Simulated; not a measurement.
# Cr3N2: a trial structure relaxed, part 2 of 4

Aim: relax Cr3N2 from this start, anti-A-type sesquioxide type (P-3m1, No. 164), and see where it ends.

DFT PBE, scalar-relativistic, plane waves, PAW.

## (4) Full relaxation

input.yaml

```yaml
crystal:
  lattice:
    - [3.1498265708, 0.0, 0.0]
    - [-1.5749132854, 2.7278298278, 0.0]
    - [0.0, 0.0, 5.6941439273]
  atoms:
    - { symbol: Cr, position: [0.0, 0.0, 0.0], spin: 2.57 }
    - { symbol: Cr, position: [0.3333333333, 0.6666666667, 0.6582935998], spin: -0.19 }
    - { symbol: Cr, position: [0.6666666667, 0.3333333333, 0.3417064002], spin: -0.19 }
    - { symbol: "N", position: [0.3333333333, 0.6666666667, 0.2669066571] }
    - { symbol: "N", position: [0.6666666667, 0.3333333333, 0.7330933429] }
basis:
  ecutwfc: 420
kpoints:
  mp_grid: { grid: [12, 12, 8] }
hamiltonian:
  xc: pbe
scf:
  occupations: { method: gaussian, width: 0.1 }
output:
  forces: true
  stress: true
  eigenvalues: true
  populations: true
magnetization:
  spin_polarized: true
relax:
  adjacent_minimum: "off"
  f_tol: 0.01
  max_steps: 80
  cell: { stress_tol: 0.05 }
```

Launch:

```sh
dft run input.yaml --threads 1 --pin off --max-ram 2560MiB --backend cpu --events-out ev --progress --plain --runs-dir out
```

What it wrote:

```text
Warning: RAYON_NUM_THREADS=1 ignored (pool sized by the plan → 1); use --threads N
Engine: dft, x86_64-unknown-linux-gnu
Pseudopotentials: kind: paw
Pseudopotential: Cr, paw, valence charge 14, recommended cutoff 420 eV (normal), Cr.paw
Pseudopotential: N, paw, valence charge 5, recommended cutoff 420 eV (normal), N.paw
Functional definition: PBE
  parameter kappa = 0.804
  parameter beta = 0.06672455060314922
  exchange = pbe_x(kappa = kappa, mu = beta*pi^2/3)
  correlation = pbe_c(beta = beta)
Crystal: 5 atoms, lattice volume = 48.925 Å³
Basis set: ecut = 420 eV, 931 PW (Γ), exchange–correlation on 48×48×80 points (8 copies of the dense FFT grid, shifted against one another)
Bands: 33, of which v1, the nominal top of the filled ones, is band 26 counted from 1 (25 counted from 0)
Symmetry: 12 space group operations
Space group: P-3m1 (ITA 164), of the structure as read, at distance tolerance 3.7e-5 Å
Magnetic group: BNS 164.85 (UNI 1315), of the structure as read, at distance tolerance 3.7e-5 Å
k-points: 131 of 1152
Non-local potential: Cr, projectors of the file, l = 0: 3, l = 1: 2, l = 2: 3, l = 3: 1
Non-local potential: N, projectors of the file, l = 0: 2, l = 1: 2, l = 2: 1
PAW form: soft (Blöchl's): semilocal exchange-correlation on the pseudo side does not see the compensation charge
PAW one-centre angular grid: Cr, 590 points (default); XC on 64 Gauss nodes
PAW one-centre angular grid: N, 110 points (default); XC on 64 Gauss nodes
Initial density: superposition of atomic densities (chi_scale 0.1, normalization cell, long waves kept (reshape's long-wave potential 0.05 eV rms))
Starting moments: Σ|m| = 2.95 μB on 3 of 5 sites
Initial wavefunctions: pseudopotential atomic-orbital guess
Functional: x = pbe(κ = 0.804, μ = 0.2195149727645171), c = pbe(β = 0.06672455060314922)
SCF iter   1: F=—  HF=-10906.010528 eV  |F-HF|=—  |Δ(HF+E_count)|=         —  Δρ=7.62e-2 (↑7.29e-2 ↓7.62e-2)  dr2=1.08e1  dr2_m=4.75e-2  M=1.995 μB ∫|m|=2.634 μB  β_m=0.30  ethr=3.10e-3  ⟨swp⟩=3.9  Hψ=27107  notcnv=0
Mixer restart at iter 1: flushing history
preconditioner: auto → Kerker (q_TF=auto, 2.756 Å⁻¹)  [metal: Δε(μ)=0.001 eV  Ē_g=8.023 eV  σ=0.100 eV  W_gap=0.01  n_scr=22 (ndim 8)  ℏωp=28.1 eV  f_vac=0.000  D(μ)=4.61/eV (n_scr^D=54)]
spin=Collinear: Kerker preconditioning applied to the charge; magnetization (m = ρ↑ − ρ↓) channel mixes plain (no charge-response kernel on spin).
SCF iter   2: F=—  HF=-10902.422453 eV  |F-HF|=—  |Δ(HF+E_count)|=    3.59e0  Δρ=3.43e-2 (↑2.96e-2 ↓3.43e-2)  dr2=1.75e0  dr2_m=3.93e-2  M=2.030 μB ∫|m|=2.690 μB  β_m=0.38  ethr=3.10e-3  ⟨swp⟩=2.1  Hψ=17749  notcnv=0  defer=406
SCF iter   3: F=—  HF=-10901.586011 eV  |F-HF|=—  |Δ(HF+E_count)|=   8.36e-1  Δρ=1.70e-2 (↑1.55e-2 ↓1.70e-2)  dr2=2.10e-1  dr2_m=2.40e-2  M=2.074 μB ∫|m|=2.736 μB  β_m=0.69  ethr=3.10e-3  ⟨swp⟩=2.2  Hψ=12777  notcnv=0  defer=395
SCF iter   4: F=—  HF=-10901.824948 eV  |F-HF|=—  |Δ(HF+E_count)|=         —  Δρ=8.87e-3 (↑8.87e-3 ↓7.37e-3)  dr2=2.99e-2  dr2_m=2.41e-2  M=2.284 μB ∫|m|=2.892 μB  β_m=0.69  ethr=4.04e-4  ⟨swp⟩=2.8  Hψ=15582  notcnv=0  defer=397
Mixer restart at iter 4: flushing history
SCF iter   5: F=—  HF=-10901.823227 eV  |F-HF|=—  |Δ(HF+E_count)|=   1.72e-3  Δρ=3.72e-3 (↑3.72e-3 ↓3.52e-3)  dr2=6.16e-3  dr2_m=4.79e-3  M=2.295 μB ∫|m|=2.922 μB  β_m=0.85  ethr=5.75e-5  ⟨swp⟩=2.1  Hψ=13168  notcnv=0  defer=388
SCF iter   6: F=—  HF=-10901.823158 eV  |F-HF|=—  |Δ(HF+E_count)|=   6.83e-5  Δρ=3.16e-3 (↑3.16e-3 ↓1.75e-3)  dr2=6.30e-3  dr2_m=1.18e-3  M=2.326 μB ∫|m|=2.965 μB  β_m=0.75  ethr=1.18e-5  ⟨swp⟩=2.0  Hψ=15767  notcnv=0  defer=389
SCF iter   7: F=—  HF=-10901.822129 eV  |F-HF|=—  |Δ(HF+E_count)|=   1.03e-3  Δρ=7.17e-4 (↑7.17e-4 ↓4.04e-4)  dr2=7.75e-4  dr2_m=1.77e-5  M=2.321 μB ∫|m|=2.970 μB  β_m=0.87  ethr=1.18e-5  ⟨swp⟩=2.5  Hψ=15895  notcnv=0  defer=388
SCF iter   8: F=—  HF=-10901.822223 eV  |F-HF|=—  |Δ(HF+E_count)|=   9.46e-5  Δρ=2.25e-4 (↑1.52e-4 ↓2.25e-4)  dr2=5.38e-5  dr2_m=2.78e-6  M=2.321 μB ∫|m|=2.974 μB  β_m=0.94  ethr=1.49e-6  ⟨swp⟩=2.0  Hψ=12064  notcnv=0  defer=380
SCF iter   9: F=—  HF=-10901.822300 eV  |F-HF|=—  |Δ(HF+E_count)|=   7.65e-5  Δρ=1.01e-4 (↑1.01e-4 ↓6.55e-5)  dr2=7.36e-6  dr2_m=2.26e-6  M=2.320 μB ∫|m|=2.975 μB  β_m=0.97  ethr=1.03e-7  ⟨swp⟩=2.0  Hψ=14563  notcnv=0  defer=379
SCF iter  10: F=—  HF=-10901.822299 eV  |F-HF|=—  |Δ(HF+E_count)|=   5.84e-7  Δρ=1.72e-4 (↑1.72e-4 ↓9.07e-5)  dr2=2.88e-5  dr2_m=2.75e-6  M=2.318 μB ∫|m|=2.975 μB  β_m=0.97  ethr=1.41e-8  ⟨swp⟩=2.0  Hψ=14886  notcnv=0  defer=379
SCF iter  11: F=—  HF=-10901.822299 eV  |F-HF|=—  |Δ(HF+E_count)|=   2.15e-7  Δρ=4.45e-5 (↑4.45e-5 ↓3.38e-5)  dr2=9.30e-7  dr2_m=4.21e-7  M=2.318 μB ∫|m|=2.977 μB  β_m=0.87  ethr=1.41e-8  ⟨swp⟩=2.0  Hψ=15337  notcnv=0  defer=379
SCF iter  12: F=—  HF=-10901.822299 eV  |F-HF|=—  |Δ(HF+E_count)|=   3.35e-7  Δρ=2.24e-5 (↑2.24e-5 ↓1.18e-5)  dr2=3.16e-7  dr2_m=7.68e-8  M=2.318 μB ∫|m|=2.977 μB  β_m=0.94  ethr=1.79e-9  ⟨swp⟩=2.0  Hψ=12272  notcnv=0  defer=379
SCF iter  13: F=—  HF=-10901.822299 eV  |F-HF|=—  |Δ(HF+E_count)|=   2.26e-8  Δρ=7.37e-6 (↑7.37e-6 ↓6.51e-6)  dr2=2.11e-8  dr2_m=1.54e-8  M=2.317 μB ∫|m|=2.977 μB  β_m=0.97  ethr=6.08e-10  ⟨swp⟩=1.9  Hψ=10050  notcnv=0  defer=379
SCF iter  14: F=—  HF=-10901.822299 eV  |F-HF|=—  |Δ(HF+E_count)|=   3.44e-9  Δρ=9.71e-6 (↑9.71e-6 ↓3.20e-6)  dr2=1.27e-7  dr2_m=6.60e-9  M=2.317 μB ∫|m|=2.977 μB  β_m=0.98  ethr=4.05e-11  ⟨swp⟩=2.0  Hψ=15294  notcnv=0  defer=379
SCF iter  15: F=—  HF=-10901.822299 eV  |F-HF|=—  |Δ(HF+E_count)|=  5.00e-10  Δρ=9.25e-6 (↑9.25e-6 ↓4.40e-6)  dr2=1.38e-7  dr2_m=5.09e-9  M=2.317 μB ∫|m|=2.977 μB  β_m=0.99  ethr=4.05e-11  ⟨swp⟩=2.1  Hψ=10289  notcnv=0  defer=379
iter 16 did not close the SCF: its close was put off until two iterations running show no level that it waits for move by more than its bar (scf_convergence_deferred on its scf_iter line)
SCF iter  16: F=-10901.822299 eV  HF=-10901.822299 eV  |F-HF|=1.15e-8  |Δ(HF+E_count)|=   4.45e-9  Δρ=2.58e-6 (↑2.58e-6 ↓1.45e-6)  dr2=1.17e-8  dr2_m=3.73e-10  M=2.317 μB ∫|m|=2.977 μB  β_m=0.92  ethr=4.05e-11  ⟨swp⟩=6.0  Hψ=24657  notcnv=0
iter 17 did not close the SCF: its close was put off until two iterations running show no level that it waits for move by more than its bar (scf_convergence_deferred on its scf_iter line)
SCF iter  17: F=-10901.822299 eV  HF=-10901.822299 eV  |F-HF|=3.09e-9  |Δ(HF+E_count)|=  3.00e-10  Δρ=1.48e-6 (↑1.48e-6 ↓5.91e-7)  dr2=3.23e-9  dr2_m=1.27e-10  M=2.317 μB ∫|m|=2.977 μB  β_m=0.96  ethr=2.24e-11  ⟨swp⟩=1.0  Hψ=18429  notcnv=0
SCF iter  18: F=-10901.822299 eV  HF=-10901.822299 eV  |F-HF|=7.39e-10  |Δ(HF+E_count)|=  9.46e-11  Δρ=7.03e-7 (↑7.03e-7 ↓3.18e-7)  dr2=7.65e-10  dr2_m=2.90e-11  M=2.317 μB ∫|m|=2.977 μB  ethr=6.21e-12  ⟨swp⟩=1.0  Hψ=18340  notcnv=0
SCF 1 converged in 18 iterations: F = -10901.822299 eV  dr2 = 7.65e-10
relax step   1: F+E_penalty+E_count = -10901.82229901 eV  Δ(F+E_penalty+E_count) = +0.000e0 eV  max|allowed force component| = 3.889e-2 eV/Å  Δτ_max = 0.0000 Å  P = -0.395 GPa  Ω = 48.925 Å³  (18 SCF iters, dr2 threshold 1.00e-7 eV, accepted)
[... from here on, the SCF cycles and remarks between the steps are left out, and one step in 2 is shown ...]
relax step   2: F+E_penalty+E_count = -10901.82273289 eV  Δ(F+E_penalty+E_count) = -4.339e-4 eV  max|allowed force component| = 4.514e-2 eV/Å  Δτ_max = 0.0006 Å  P = -0.189 GPa  Ω = 48.895 Å³  energy of the carried Pulay correction = +7.884e-5 eV  (9 SCF iters, dr2 threshold 5.00e-7 eV, accepted)
relax step   4: F+E_penalty+E_count = -10901.82439662 eV  Δ(F+E_penalty+E_count) = -7.485e-4 eV  max|allowed force component| = 4.563e-2 eV/Å  Δτ_max = 0.0076 Å  P = +0.279 GPa  Ω = 48.784 Å³  energy of the carried Pulay correction = +3.671e-4 eV  (8 SCF iters, dr2 threshold 1.09e-7 eV, accepted)
relax step   6: F+E_penalty+E_count = -10901.83079813 eV  Δ(F+E_penalty+E_count) = -4.385e-3 eV  max|allowed force component| = 1.534e-1 eV/Å  Δτ_max = 0.0269 Å  P = +0.415 GPa  Ω = 48.550 Å³  energy of the carried Pulay correction = +9.766e-4 eV  (12 SCF iters, dr2 threshold 5.00e-7 eV, accepted)
relax step   8: F+E_penalty+E_count = -10902.20277393 eV  Δ(F+E_penalty+E_count) = -3.183e-1 eV  max|allowed force component| = 9.165e-1 eV/Å  Δτ_max = 0.1958 Å  P = +11.550 GPa  Ω = 47.284 Å³  energy of the carried Pulay correction = +4.332e-3 eV  (12 SCF iters, dr2 threshold 5.00e-7 eV, accepted)
relax step  10: F+E_penalty+E_count = -10901.72205760 eV  Δ(F+E_penalty+E_count) = +6.135e-1 eV  max|allowed force component| = 1.682e0 eV/Å  Δτ_max = 0.1259 Å  P = -20.567 GPa  Ω = 54.556 Å³  energy of the carried Pulay correction = -1.382e-2 eV  (12 SCF iters, dr2 threshold 5.00e-7 eV, rejected (line search))
relax step  12: F+E_penalty+E_count = -10902.41338928 eV  Δ(F+E_penalty+E_count) = -2.885e-2 eV  max|allowed force component| = 3.482e-1 eV/Å  Δτ_max = 0.0218 Å  P = -2.537 GPa  Ω = 49.046 Å³  energy of the carried Pulay correction = -3.127e-4 eV  (12 SCF iters, dr2 threshold 5.00e-7 eV, accepted)
relax step  14: F+E_penalty+E_count = -10902.71523285 eV  Δ(F+E_penalty+E_count) = -4.841e-2 eV  max|allowed force component| = 6.806e-1 eV/Å  Δτ_max = 0.0651 Å  P = -0.972 GPa  Ω = 45.899 Å³  energy of the carried Pulay correction = +8.107e-3 eV  (11 SCF iters, dr2 threshold 5.00e-7 eV, accepted)
relax step  16: F+E_penalty+E_count = -10902.75032198 eV  Δ(F+E_penalty+E_count) = -6.086e-3 eV  max|allowed force component| = 8.221e-2 eV/Å  Δτ_max = 0.0232 Å  P = -0.573 GPa  Ω = 45.910 Å³  energy of the carried Pulay correction = +8.074e-3 eV  (13 SCF iters, dr2 threshold 5.00e-7 eV, accepted)
relax step  18: F+E_penalty+E_count = -10902.75255957 eV  Δ(F+E_penalty+E_count) = +6.732e-5 eV  max|allowed force component| = 1.205e-3 eV/Å  Δτ_max = 0.0002 Å  P = -0.044 GPa  Ω = 45.845 Å³  energy of the carried Pulay correction = +8.254e-3 eV  (9 SCF iters, dr2 threshold 1.83e-7 eV, accepted)
relax step  20: F+E_penalty+E_count = -10902.84432076 eV  Δ(F+E_penalty+E_count) = -1.611e-2 eV  max|allowed force component| = 4.270e-2 eV/Å  Δτ_max = 0.0056 Å  P = +0.681 GPa  Ω = 46.032 Å³  energy of the carried Pulay correction = -5.690e-4 eV  (9 SCF iters, dr2 threshold 5.00e-7 eV, accepted)
relax step  22: F+E_penalty+E_count = -10902.84479878 eV  Δ(F+E_penalty+E_count) = -2.933e-4 eV  max|allowed force component| = 5.639e-3 eV/Å  Δτ_max = 0.0002 Å  P = +0.091 GPa  Ω = 46.137 Å³  energy of the carried Pulay correction = -8.927e-4 eV  (8 SCF iters, dr2 threshold 3.85e-7 eV, accepted)
relax step  24: F+E_penalty+E_count = -10902.84620848 eV  Δ(F+E_penalty+E_count) = -1.448e-3 eV  max|allowed force component| = 4.585e-4 eV/Å  Δτ_max = 0.0000 Å  P = +0.052 GPa  Ω = 46.151 Å³  stress off target by 1.80e-1 GPa  SCF on the basis re-selected at this cell (its energy is not comparable with the rows above)  (11 SCF iters)
relax step  26: F+E_penalty+E_count = -10902.84621663 eV  Δ(F+E_penalty+E_count) = -1.473e-5 eV  max|allowed force component| = 3.623e-4 eV/Å  Δτ_max = 0.0000 Å  P = +0.000 GPa  Ω = 46.158 Å³  stress off target by 2.34e-3 GPa  SCF on the basis re-selected at this cell (its energy is not comparable with the rows above)  (10 SCF iters)
[... 1 line left out ...]
SCF converged after 10 iterations
Magnetization: 2.6524 μB (27.3262 up, 24.6738 down)
Absolute magnetization: 2.8169 μB (∫|ρ↑−ρ↓|, with the PAW one-centre terms)
Spin contamination: 0.1321 ħ² per cell (⟨S²⟩ above its minimum at these occupations)
Per-site moments (μB) at R_I (Å): [(1.989302681238959, 0.843798635202106), (0.1659541353560908, 0.8098695166084695), (0.16595413535609063, 0.8098695166084695), (-0.027106892246479965, 0.8098695166084695), (-0.02710689224648, 0.8098695166084695)]
Free energy (F): -10902.846217 eV
Harris-Foulkes:  -10902.846217 eV  (|F-HF|=1.82e-12)
Internal energy: -10902.832402 eV  (E = F + TS)
E sigma→0 (E₀):  -10902.839309 eV
Entropy (-TS):   -0.013815 eV (-2.763 meV/atom)
Fermi energy:    18.341402 eV
--- Per-component energies (eV) ---
  E_band       = -417.652053
  E_kinetic    = 1293.900364
  E_local      = -3990.507040  (includes V_loc(G=0)·N_el)
  E_nonlocal   = 329.504629
  E_hartree    = 1697.518772
  E_xc         = -540.238500
  E_vxc        = -688.930402  (∫ρ·V_xc dr)
  E_paw        = -3840.368516  (= ΣΔE_a)
  E_vpaw       = -756.658391  (= ΣTr[D̂ρ^β])
  E_aug_tail   = 0.001242  (compensation charges beyond the density's cutoff)
  E_ewald      = -5852.643353
  E_smearing   = -0.013815  (= −TS)
  E_closure    = -0.000000  (closes the sum)
  Σ components = -10902.846217   (vs F -10902.846217, Δ=0.00e0)
--- Forces (eV/Å), atoms counted from 1 ---
  atom   1  Cr     0.00000000    -0.00000000     0.00000000
  atom   2  Cr    -0.00000000     0.00000000     0.00036234
  atom   3  Cr     0.00000000    -0.00000000    -0.00036234
  atom   4  N     -0.00000000    -0.00000000    -0.00030503
  atom   5  N      0.00000000     0.00000000     0.00030503
  max |Σ_I F_I| component: 2.31e-18 eV/Å
--- Stress (GPa, compression-positive) ---
       -0.000687       0.000000       0.000000
        0.000000      -0.000687      -0.000000
        0.000000      -0.000000       0.002336
  P = ⅓ Tr σ = 0.0003 GPa (0.003 kbar)
--- Band table (eV; the first three rows and the last of 262) ---
[... 4 lines left out ...]
--- Relaxed structure (23 steps of the walk, 22 accepted, 3 SCFs on fresh bases) ---
  F+E_penalty+E_count = -10902.84621663 eV   max|allowed force component| = 3.623e-4 eV/Å   (the final SCF, on the basis selected at the relaxed cell)
  cell:  # Å, volume = 46.1577 Å³
    - [2.8030498371677837, 8.693988774351722e-33, 1.893314928842732e-17]
    - [-1.4015249185838918, 2.4275123670611345, -9.466574644213666e-18]
    - [3.4226670777793044e-17, 5.996826299083868e-34, 6.783464180834446]
  atoms:
    - { symbol: Cr, position: [4.0602418989215955e-34, 3.0293103636375e-34, 5.488468156215632e-19] }
    - { symbol: Cr, position: [0.33333333333333337, 0.6666666666666667, 0.6516959466938387] }
    - { symbol: Cr, position: [0.6666666666666667, 0.33333333333333337, 0.3483040533061616] }
    - { symbol: N, position: [0.33333333333333337, 0.6666666666666667, 0.18443885369716118] }
    - { symbol: N, position: [0.6666666666666667, 0.33333333333333337, 0.815561146302839] }
--- Löwdin populations: 5 sites ---
  site symbol       q [e]    m [muB]
     0     Cr     13.2301     2.3250
     1     Cr     13.5824     0.1970
     2     Cr     13.5824     0.1970
     3      N      5.6825    -0.0346
     4      N      5.6825    -0.0346
  spilling = 0.004617 (of n_electrons = 52.000000)
```

Run time: 6.9 min. Hardware: 1 thread of Intel Xeon 6975P-C (Granite Rapids), shared host; peak memory 0.64 GiB.

The steps of the relaxation:

| step | energy from step 1 (eV/cell) | largest force component (eV/Å) | pressure (GPa) | volume (Å³) |
| --- | --- | --- | --- | --- |
| 1 | 0.0000 | 0.0389 | -0.39 | 48.93 |
| 2 | -0.0004 | 0.0451 | -0.19 | 48.89 |
| 3 | -0.0013 | 0.0417 | 0.18 | 48.83 |
| 4 | -0.0021 | 0.0456 | 0.28 | 48.78 |
| 5 | -0.0041 | 0.0801 | 0.30 | 48.68 |
| 6 | -0.0085 | 0.1534 | 0.42 | 48.55 |
| 7 | -0.0622 | 0.6314 | 1.62 | 48.19 |
| 8 | -0.3805 | 0.9165 | 11.55 | 47.28 |
| 9 | -0.5133 | 0.8846 | 3.55 | 49.14 |
| 10 | 0.1002 | 1.6824 | -20.57 | 54.56 |
| 11 | -0.5622 | 0.2673 | -1.58 | 49.60 |
| 12 | -0.5911 | 0.3482 | -2.54 | 49.05 |
| 13 | -0.8445 | 0.6044 | -0.06 | 46.34 |
| 14 | -0.8929 | 0.6806 | -0.97 | 45.90 |
| 15 | -0.9219 | 0.3419 | -0.33 | 45.92 |
| 16 | -0.9280 | 0.0822 | -0.57 | 45.91 |
| 17 | -0.9303 | 0.0039 | 0.19 | 45.81 |
| 18 | -0.9303 | 0.0012 | -0.04 | 45.85 |
| 19 | -1.0059 | 0.0139 | 2.19 | 45.85 |
| 20 | -1.0220 | 0.0427 | 0.68 | 46.03 |
| 21 | -1.0222 | 0.0124 | -0.37 | 46.21 |
| 22 | -1.0225 | 0.0056 | 0.09 | 46.14 |
| 23 | -1.0225 | 0.0007 | 0.00 | 46.15 |
| 24 | -1.0239 | 0.0005 | 0.05 | 46.15 |
| 25 | -1.0239 | 0.0004 | 0.00 | 46.16 |
| 26 | -1.0239 | 0.0004 | 0.00 | 46.16 |

Step 1 is the start. Steps 19, 24, 26 each repeat the geometry before them on a plane-wave basis chosen anew, so the energy can jump there without any move. Step 10 was tried and not accepted.

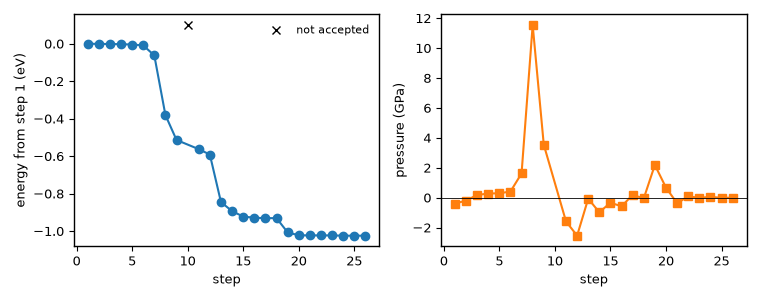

Energy and pressure along the relaxation.

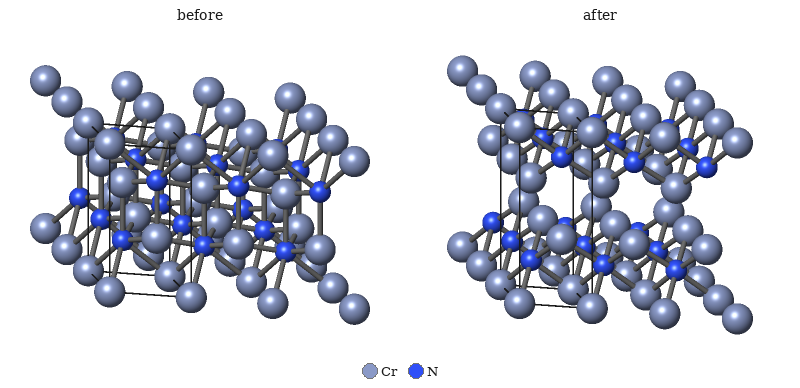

The structure before (left) and after (right) the relaxation, drawn at the same scale.

|  | before | after | change |
| --- | --- | --- | --- |
| a (Å) | 3.150 | 2.803 | -11.0 % |
| b (Å) | 3.150 | 2.803 | -11.0 % |
| c (Å) | 5.694 | 6.783 | +19.1 % |
| volume (Å³/atom) | 9.79 | 9.23 | -5.7 % |
| shortest distance (Å) | 1.868 | 1.963 | +5.1 % |
| space group (0.01 Å) | P-3m1 | P-3m1 | same |

The run keeps the 12 symmetry operations of the start, so it could not have lowered the symmetry.

Per atom:

| atom | moment in the atom's sphere (μB) | Löwdin electrons |
| --- | --- | --- |
| Cr1 | 1.99 | 13.23 |
| Cr2 | 0.17 | 13.58 |
| Cr3 | 0.17 | 13.58 |
| N4 | -0.03 | 5.68 |
| N5 | -0.03 | 5.68 |

The Löwdin counts miss 0.24 of the 52 electrons, which the atomic orbitals do not span, so they are no charges.

(Continued in part 3 of 4.)
